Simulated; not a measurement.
```sh
dft run in.yaml --threads 2 --pin off --events-out ev --progress --plain --max-ram 4352MiB
```

```yaml
crystal:
  periodic: [false, false, false]
  atoms:
    - {symbol: F, position_ang: [-1.193561, -1.595797, 1.392118]}
    - {symbol: C, position_ang: [-0.043697, -1.114671, 0.707851]}
    - {symbol: F, position_ang: [0.251520, -2.181547, -0.184629]}
    - {symbol: Si, position_ang: [-0.416021, 0.471232, -0.222555]}
    - {symbol: H, position_ang: [-1.485534, 0.737250, -1.301498]}
    - {symbol: H, position_ang: [-0.712065, 1.519195, 0.808903]}
    - {symbol: H, position_ang: [0.855998, 0.883391, -0.902228]}
basis:
  gaussian: {orbitals: "def2-TZVPPD.json"}
total_charge: -1
correlation: {method: ccsd_t}
```

Describe the molecule in this file.

The species is CH3F2Si(-). This geometry has Cs symmetry. Coordination, clear cases only: 1 C trigonal pyramidal.

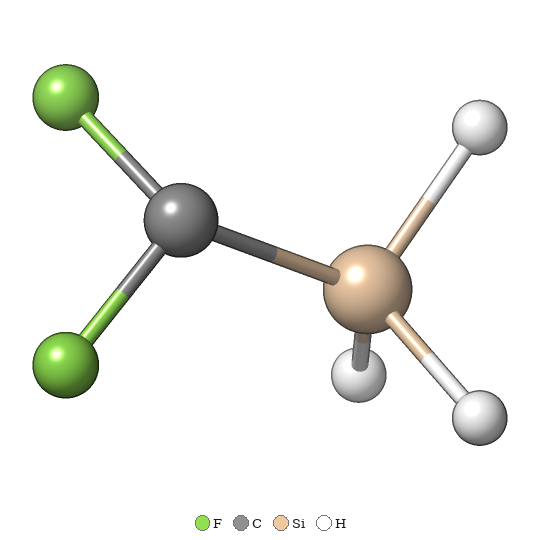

The CCSD(T)/def2-TZVPPD run behind this (7 atoms in its input) took 1.8 min of wall time on 2 threads of Arm Neoverse V2. The host was shared with other jobs. The program was a development build.
